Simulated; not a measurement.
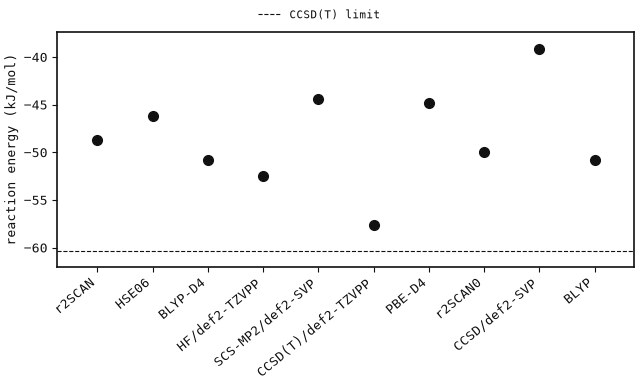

Electronic reaction energy of SiH₂ICl (Cl[SiH2]I) + CH₂FI (FCI) → SiH₂IF (F[SiH2]I) + CH₂ClI (ClCI) (SMILES in brackets) at several levels (functionals in def2-TZVPP unless a basis is named), isolated molecules at PBE0-D4 triple-zeta geometries, minima by their frequencies, no zero-point or thermal terms. The line is frozen-core CCSD(T) at the basis limit (MP2 extrapolated from triple and quadruple zeta, plus CCSD(T) less MP2 in a smaller set). No dispersion term is added to r2SCAN, HSE06, r2SCAN0 and BLYP. The distance of SCS-MP2/def2-SVP, CCSD(T)/def2-TZVPP and CCSD/def2-SVP to the limit includes basis error. Core potentials past Kr.

Question: What range do the values span, the line included?

Answer: From −60.3 kJ/mol (CCSD(T) limit) to −39.1 kJ/mol (CCSD/def2-SVP).

Question: Give the values.

Answer:
```csv
level,kJ/mol,less CCSD(T) limit
r2SCAN,−48.7,11.6
HSE06,−46.2,14.1
BLYP-D4,−50.8,9.5
HF/def2-TZVPP,−52.4,7.9
SCS-MP2/def2-SVP,−44.4,15.9
CCSD(T)/def2-TZVPP,−57.7,2.7
PBE-D4,−44.8,15.5
r2SCAN0,−49.9,10.4
CCSD/def2-SVP,−39.1,21.2
BLYP,−50.8,9.5
CCSD(T) limit,−60.3,0.0
```

Note: outer-core shells are correlated without core-valence functions, which makes the correlated values less sure; spin-orbit coupling is left out, and with I it can shift these values.
